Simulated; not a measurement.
The calculation's input:

```
crystal:
  periodic: [false, false, false]
  atoms:
    - {symbol: C, position_ang: [0.000000, 0.000000, -2.273326]}
    - {symbol: C, position_ang: [0.000000, 0.000000, -1.005969]}
    - {symbol: Al, position_ang: [0.000000, 0.000000, 0.820710]}
    - {symbol: O, position_ang: [0.000000, 0.000000, 2.458585]}
basis:
  gaussian: {orbitals: def2-TZVPD}
hamiltonian: {xc: {name: PBE0}}
total_charge: -1
output: {forces: true, orbitals: {seedname: orbitals}}
```

Launched as:

```sh
dft run input.yaml --threads 2 --pin off --max-ram 4350MiB --events-out events.jsonl --progress --plain --runs-dir runs
```

Geometry: r2SCAN-D4/def2-SVPD.

Level of theory: isolated molecule in a Gaussian basis; Kohn-Sham density functional theory, functional PBE0.

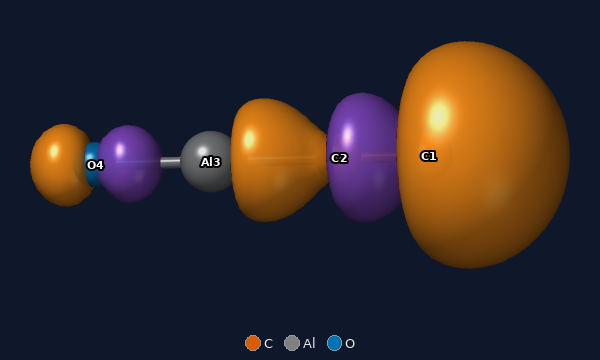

C2AlO (SMILES [C-]#[C][Al+][O-]) (charge −1). The HOMO at ±0.08 Å⁻³ᐟ² (orange and purple are the two phases), seen from one side.

### Describe this orbital and give its energy.

By Hirshfeld shares it lies mainly on C1 (about 80 %) and C2 (about 15 %); it is of σ type. Its energy is −2.58 eV.

Time and hardware: the run behind this (4 atoms in its input) took 6.6 s on 2 threads of AMD EPYC (Zen 3). The host was shared with other jobs. The program was a development build.
